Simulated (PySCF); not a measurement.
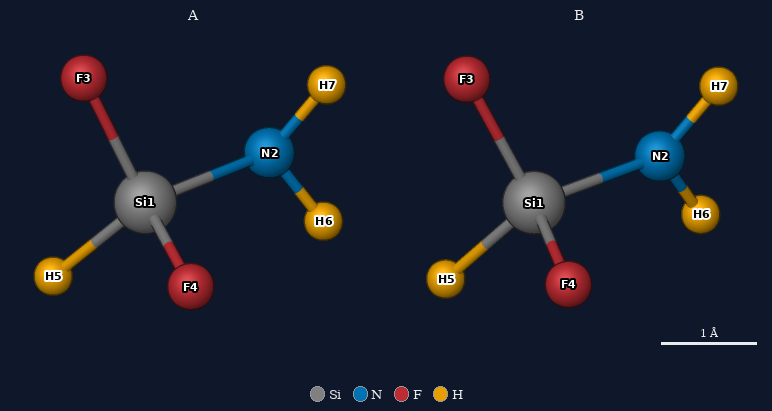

Two geometries of SiNH3F2, drawn at one scale. One is the start of a relaxation, the other its converged end. Style: ball-and-stick. Shown at a tilt.

The calculation used PySCF, RKS PBE0-D4/def2-TZVP, density fitting. 

Which one is relaxed?

Structure B is the relaxed one. It is one of the separated reactants of a reaction. After 14 geometry steps the energy has fallen by 0.037 eV. The largest move after the best rigid fit is that of H6, 0.20 Å. Largest moves by element: H 0.20 Å, F 0.12 Å, N 0.11 Å, Si 0.03 Å. Near-neighbour distances that change, for instance: Si1–N2 1.718 → 1.684 Å, Si1–F3 1.579 → 1.586 Å, N2–H6 1.012 → 1.006 Å. Bond angles that change, for instance: Si1–N2–H7 116.5° → 122.5°, Si1–N2–H6 116.7° → 121.4°, H6–N2–H7 109.2° → 112.3°. The run took 86 s on 4 threads of Arm Neoverse V2 (shared host).
